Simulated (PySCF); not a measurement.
**C₅H₅FOSi: density, localisation and related maps**

```xyz
13

C     2.7179    0.0250    1.0782
C     1.9245   -0.1231    0.1850
Si    0.7075   -0.3658   -1.1597
C    -1.0555    0.3523   -0.8199
C    -1.1931    1.2062    0.3488
O    -1.5663    2.3551    0.3238
C    -0.9324   -1.1665   -0.6562
F    -1.0947   -1.6414    0.6182
H     3.4047    0.1594    1.8638
H     1.1403   -0.4486   -2.5397
H    -1.6259    0.6876   -1.6787
H    -0.8865    0.7264    1.2975
H    -1.5449   -1.7663   -1.3237
```

Geometry: GFN2-xTB.

Level of theory: CAM-B3LYP/def2-SVPD, SCF density, gas phase in PySCF 2.14.0.

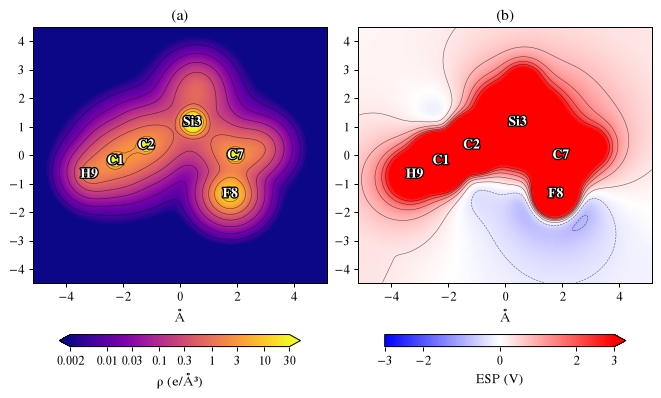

Figure 1. (a) total electron density; (b) molecular electrostatic potential on the plane of atoms C2, Si3 and C7.

### Describe what can be read from this map.

The section cuts through C, Si, F and H sites. C–C (1.20 Å): the density is about 2.7 e/Å³ at the midpoint. C–F (1.37 Å): ρ is about 2.1 e/Å³ halfway, with its minimum of 1.6 e/Å³ about 0.5 Å from C. C–Si (1.83 Å): ρ is about 0.97 e/Å³ halfway. C–H (1.05 Å): the density is about 2.1 e/Å³ at the midpoint. C–Si (1.89 Å): the density is about 0.87 e/Å³ at the midpoint. In this plane, outside the dense part of the molecule, the potential is most negative (−0.9 V) near F8.

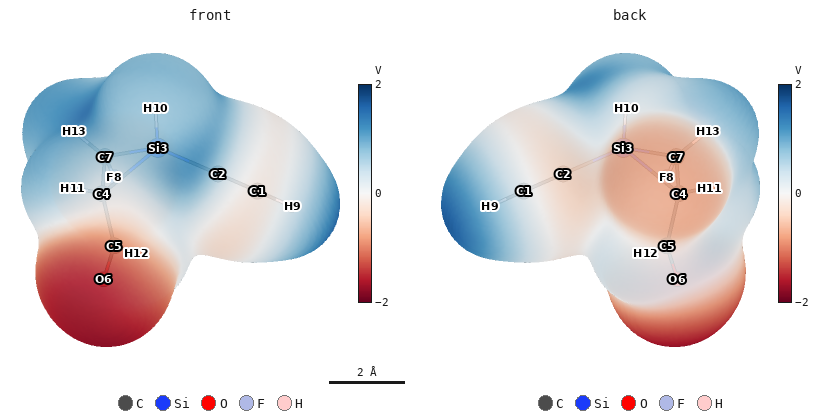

Figure 2. The molecular electrostatic potential painted on the density surface at 0.001 e/bohr³, seen from the front and from behind; red is negative and blue positive.

### Which sites attract a positive test charge, and which a negative one?

A positive charge is drawn to the negative regions and a negative charge to the positive ones. The most negative region (about −1.7 V) lies over O6, the most positive (about +1.6 V) over H9. O6 is a likely acceptor of a hydrogen bond.

The TDDFT CAM-B3LYP/def2-SVPD run behind this (13 atoms in its input) took 94 s of wall time on one thread of Arm Neoverse N1, with a peak memory of 0.95 GiB. The host was shared with other jobs.
